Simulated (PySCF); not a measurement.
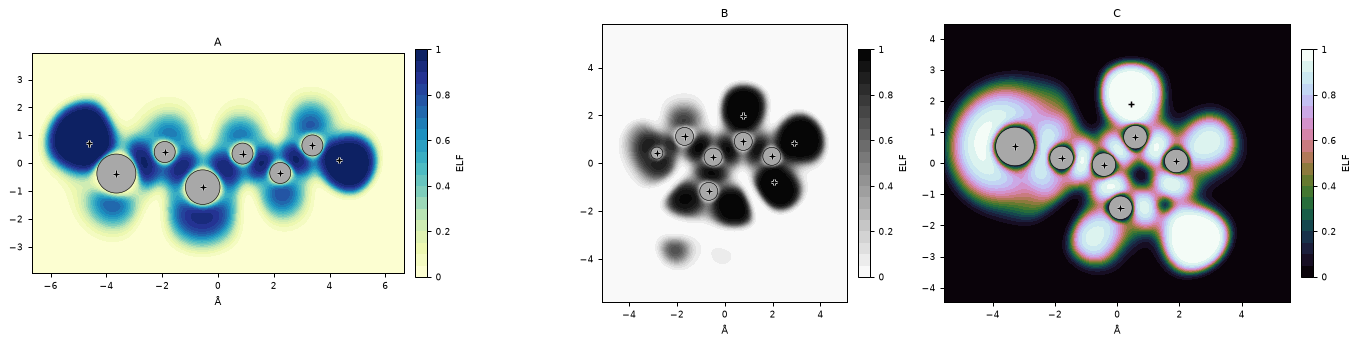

The ELF of 3 systems, each on a plane through atoms (crosses mark nuclei in the plane; grey discs cover the cores).

The calculation used PySCF, PBE0/pcSseg-1, SCF density, gas phase, non-relativistic.

System 1: C5H15PSi (SMILES CCCP(C)C[SiH3]), the plane of atoms C3, P4 and C6. Geometry: GFN2-xTB.

```xyz
22

C    -3.5156   -0.0376   -0.0760
C    -2.1753   -0.5368    0.4511
C    -1.0273    0.3649    0.0105
P     0.6024   -0.1182    0.7825
C     0.9667   -1.6119   -0.2472
C     1.6590    1.1078   -0.1247
Si    3.5142    0.9213    0.2520
H    -4.3198   -0.6987    0.2392
H    -3.5090    0.0011   -1.1638
H    -3.7256    0.9617    0.3000
H    -2.0026   -1.5535    0.0912
H    -2.2022   -0.5737    1.5429
H    -0.9349    0.3630   -1.0808
H    -1.2309    1.3918    0.3308
H     0.8612   -1.3940   -1.3099
H     0.2831   -2.4118    0.0307
H     1.9819   -1.9444   -0.0411
H     1.3314    2.0971    0.2030
H     1.4627    1.0348   -1.1971
H     4.2120    2.0365   -0.3955
H     3.7248    0.9550    1.6980
H     4.0334   -0.3349   -0.2963
```

System 2: C6H7P (SMILES P#CC1=CCCC1), the plane of atoms C2, C3 and C7. Geometry: GFN2-xTB, normal-mode sample at 300 K.

```json
{"atom": "P", "x (Å)": "3.7888", "y (Å)": "0.8230", "z (Å)": "-0.7391"}
{"atom": "C", "x (Å)": "2.2875", "y (Å)": "0.4971", "z (Å)": "-0.5478"}
{"atom": "C", "x (Å)": "0.9430", "y (Å)": "0.3347", "z (Å)": "-0.2972"}
{"atom": "C", "x (Å)": "-0.0482", "y (Å)": "1.2398", "z (Å)": "-0.3066"}
{"atom": "C", "x (Å)": "-1.3610", "y (Å)": "0.5231", "z (Å)": "-0.0263"}
{"atom": "C", "x (Å)": "-0.9265", "y (Å)": "-0.7736", "z (Å)": "0.6373"}
{"atom": "C", "x (Å)": "0.4063", "y (Å)": "-1.0095", "z (Å)": "0.0277"}
{"atom": "H", "x (Å)": "0.0762", "y (Å)": "2.2648", "z (Å)": "-0.6783"}
{"atom": "H", "x (Å)": "-1.8107", "y (Å)": "0.3374", "z (Å)": "-1.0295"}
{"atom": "H", "x (Å)": "-2.0500", "y (Å)": "1.1059", "z (Å)": "0.6451"}
{"atom": "H", "x (Å)": "-0.7721", "y (Å)": "-0.4948", "z (Å)": "1.7239"}
{"atom": "H", "x (Å)": "-1.7217", "y (Å)": "-1.6139", "z (Å)": "0.7613"}
{"atom": "H", "x (Å)": "1.0932", "y (Å)": "-1.6771", "z (Å)": "0.6209"}
{"atom": "H", "x (Å)": "0.1598", "y (Å)": "-1.5769", "z (Å)": "-0.9211"}
```

System 3: C7H12F (SMILES C=C[C+](CF)CCC) (charge +1), the plane of atoms C2, C3 and C4. Geometry: GFN2-xTB.

```xyz
20

C    -2.4630    0.8991    0.1505
C    -2.0562   -0.2286   -0.4672
C    -0.7305   -0.4751   -0.9188
C    -0.4642   -1.8120   -1.4829
F     0.8306   -1.9878   -1.8379
C     0.3678    0.4553   -0.7912
C     1.1673    0.0701    0.5180
C     2.2920    1.0640    0.7208
H    -1.8089    1.7327    0.3531
H    -3.4833    1.0043    0.4837
H    -2.7755   -1.0230   -0.6265
H    -1.0813   -1.9687   -2.3847
H    -0.7293   -2.6142   -0.7745
H     0.0526    1.4918   -0.7010
H     1.0813    0.3371   -1.6094
H     0.4807    0.0898    1.3651
H     1.5704   -0.9350    0.4046
H     2.9915    1.0515   -0.1105
H     1.9185    2.0761    0.8538
H     2.8344    0.7831    1.6227
```

Which map belongs to which system?

Panel A is system 1, C5H15PSi: the plane holds C, P, Si and H. C–C (1.52 Å): the ELF peaks at about 0.95 between the atoms, as expected for localised, covalent bonding. Panel B is system 3, C7H12F: the plane holds C, F and H. C–C (1.35 Å): the ELF peaks at about 0.95 between the atoms: a covalent bond. Panel C is system 2, C6H7P: the plane holds P, C and H. C–C (1.34 Å): the ELF peaks at about 0.90 between the atoms: a short, multiple covalent bond.

Cost: 3 timed runs behind this (PBE0/pcSseg-1 NMR shielding; inputs of 14 to 22 atoms) needed 24 to 45 s of wall time each, on one thread of AMD EPYC 9R45 or Intel Xeon Platinum 8488C. The hosts were shared, so the times are rough.
